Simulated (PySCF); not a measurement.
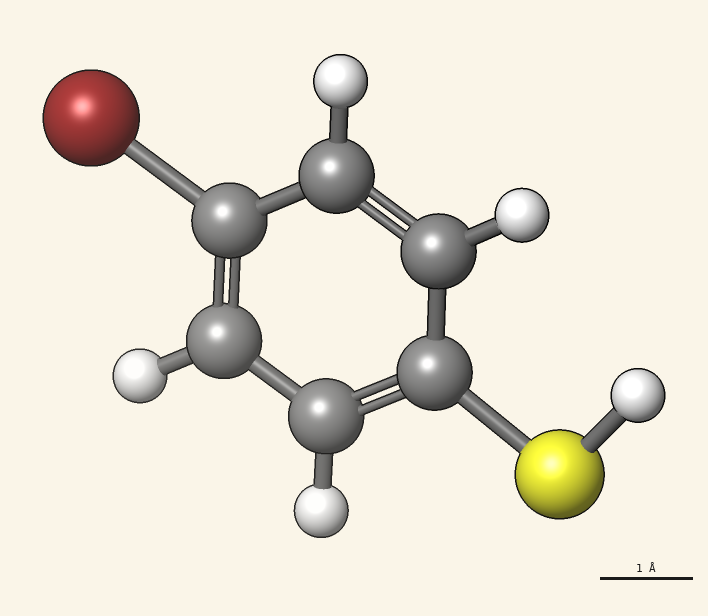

Rendered structure (ball-and-stick style). Multiple sticks mark multiple bonds (one Kekulé form). Colours: sulfur yellow, carbon grey, bromine red, hydrogen white.

The geometry was computed by an optimisation with PBE0-D3(BJ)/def2-SVP. No frequency run is at hand to confirm it as a minimum.

Describe the molecule.

Formula C₆H₅BrS. As SMILES it reads `Sc1ccc(Br)cc1`. Independent rings (smallest set): 1 of 6 members, 1 of them aromatic. Among its groups: thiol, C–Br bond. The point group is Cs. All atoms lie on one plane. Coordination: 1 S bent; 6 C trigonal planar.

More results for the same structure follow; atom numbers are the same in all pictures, views and colours differ.

Geometry

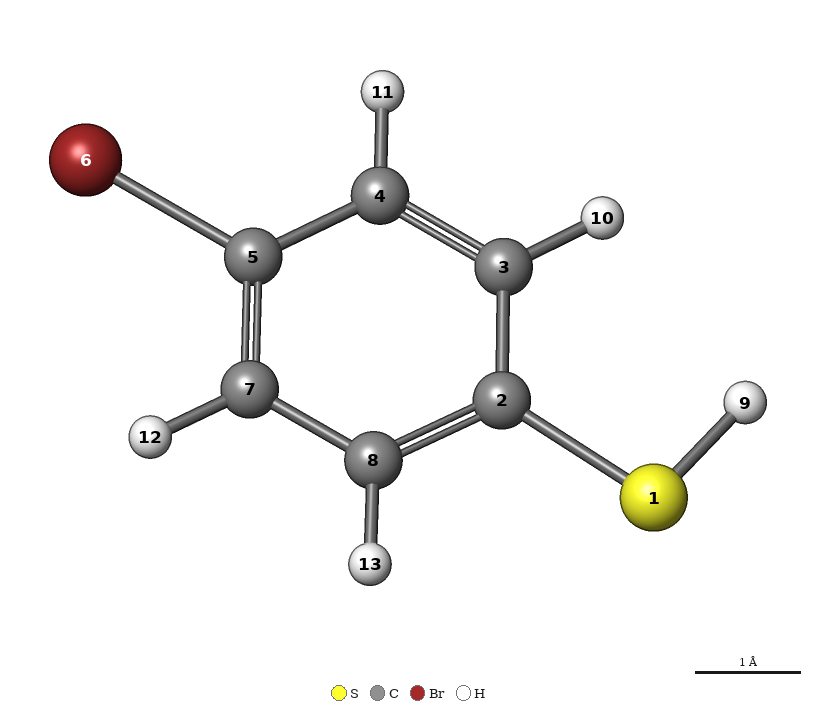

Atoms carry their numbers in the input. No frequency run is at hand to confirm it as a minimum.

Estimate the angles S1–C2–C3, S1–C2–C8, C2–S1–H9, C2–C3–C4, C2–C8–C7, C2–C8–H13, C3–C4–C5, C4–C3–H10, C5–C4–H11, C5–C7–H12, Br6–C5–C7, C7–C8–H13.

| angle | degrees |
| --- | --- |
| S1–C2–C3 | 123.3 |
| S1–C2–C8 | 117.8 |
| C2–S1–H9 | 96.7 |
| C2–C3–C4 | 120.6 |
| C2–C8–C7 | 120.7 |
| C2–C8–H13 | 120.0 |
| C3–C4–C5 | 119.8 |
| C4–C3–H10 | 119.1 |
| C5–C4–H11 | 120.2 |
| C5–C7–H12 | 120.1 |
| Br6–C5–C7 | 119.8 |
| C7–C8–H13 | 119.3 |

Dipole moment

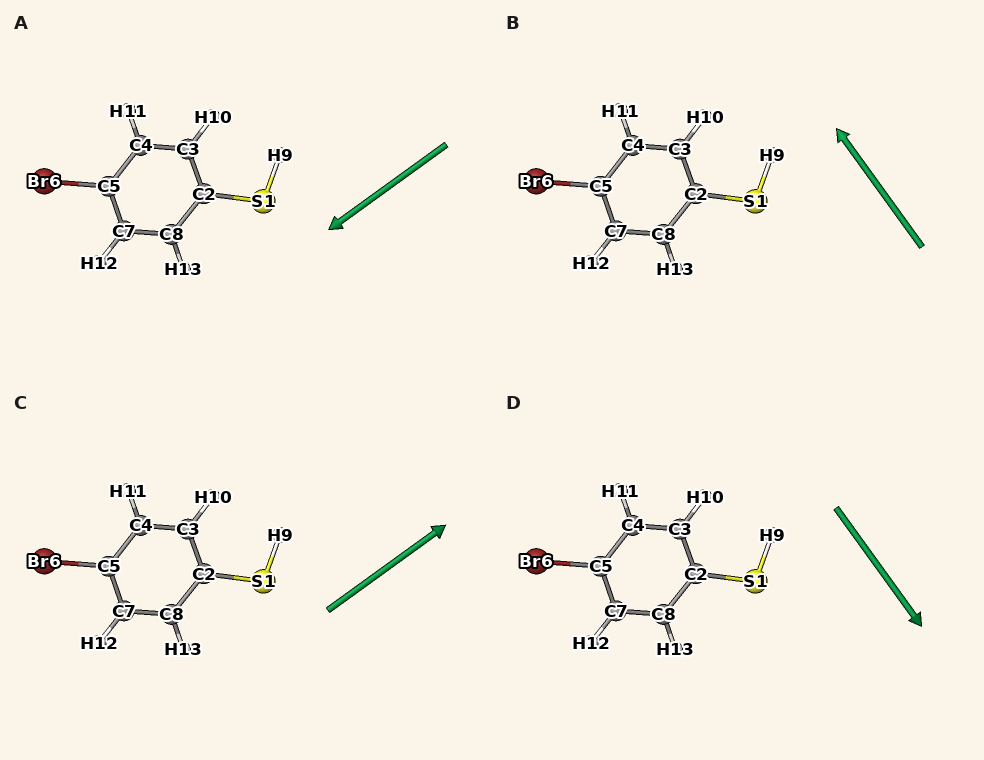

The same molecule four times, each with an arrow. No frequency run is at hand to confirm it as a minimum. Level of theory: PBE0/pcSseg-1 in dimethylsulfoxide (IEF-PCM) (PySCF 2.14.0).

Which arrow points along the dipole moment, from the negative to the positive end?

C. The dipole moment is 2.08 D; it points from the side of Br6, H12 to the side of H9 (the outermost atoms at the two ends).

Ring current

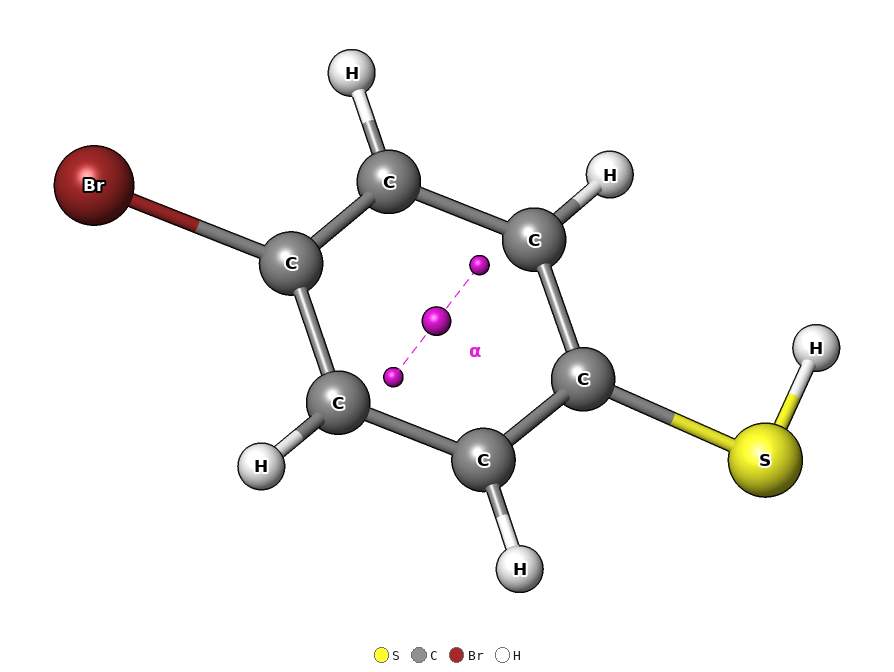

The small points mark where nucleus-independent chemical shifts (NICS) were computed: at the centre of each lettered ring and 1 Å above and below it. No frequency run is at hand to confirm it as a minimum. Method: GIAO PBE0/pcSseg-1 NMR shielding, non-relativistic, IEF-PCM dimethylsulfoxide (PySCF 2.14.0).

Give NICS(0), NICS(1) and the out-of-plane component NICS(1)zz for each ring (means of the two sides).

```tsv
ring	members	NICS(0)	NICS(1)	NICS(1)zz
α	C6	−8.3	−10.3	−24.5
```

Values in ppm.

What do the values say about the ring currents?

Ring α: diatropic, as in an aromatic ring. NICS is one index among several.

Charges

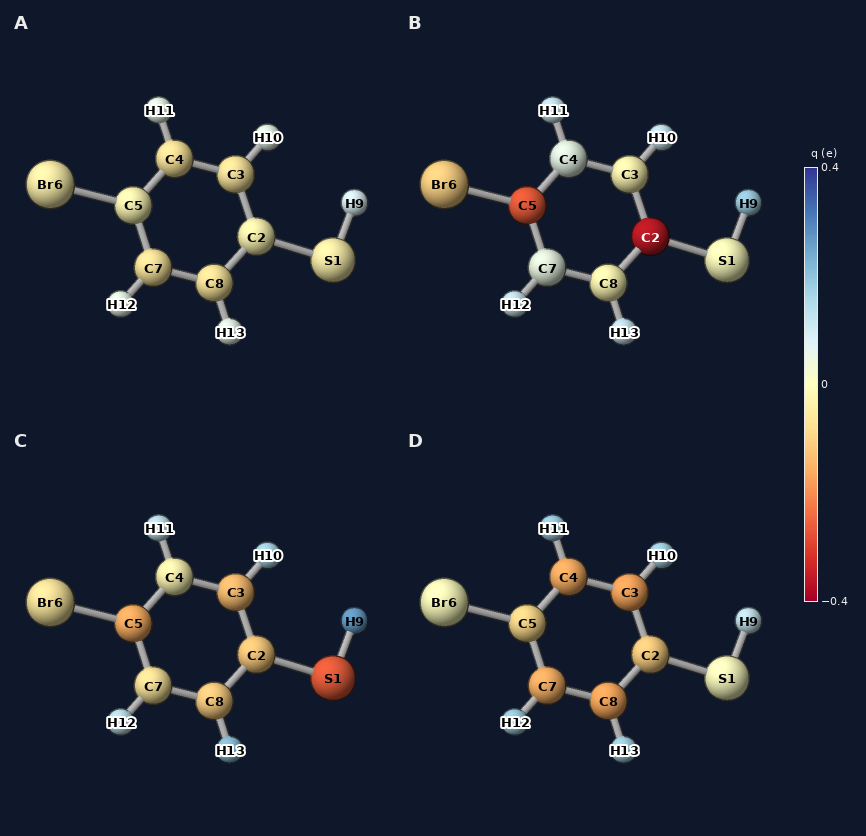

Atomic charges of one calculation by 4 schemes, on one colour scale. No frequency run is at hand to confirm it as a minimum. Method: PBE0/pcSseg-1 in chloroform (IEF-PCM) (PySCF 2.14.0).

The schemes are ESP-fitted, Hirshfeld, IAO, Mulliken. Which panel shows which?

A Hirshfeld, B Mulliken, C ESP-fitted, D IAO.

List the charges (e), one line for each set of equivalent atoms.

```
atom  Hirshfeld  Mulliken  ESP-fitted    IAO
  S1      −0.03      0.00       −0.25   0.01
  C2      −0.02     −0.35       −0.11  −0.10
  C3      −0.06     −0.02       −0.13  −0.16
  C4      −0.06      0.06       −0.02  −0.15
  C5      −0.01     −0.26       −0.15  −0.08
 Br6      −0.03     −0.10       −0.05   0.00
  C7      −0.06      0.05       −0.06  −0.15
  C8      −0.06     −0.01       −0.10  −0.16
  H9       0.08      0.18        0.26   0.12
 H10       0.06      0.12        0.16   0.17
 H11       0.06      0.11        0.13   0.17
 H12       0.06      0.11        0.13   0.18
 H13       0.06      0.11        0.20   0.17
```

Mulliken values depend strongly on the basis set and can even reverse the polarity of a bond.

Wall time of the runs with 13 atoms in the input: PBE0/pcSseg-1 NMR shielding (2 runs), 71 to 76 s each; PBE0-D3(BJ)/def2-SVP geometry optimisation, 2.8 min. They ran on one thread (processor not recorded). The times give a sense of scale, and aren't a controlled comparison.
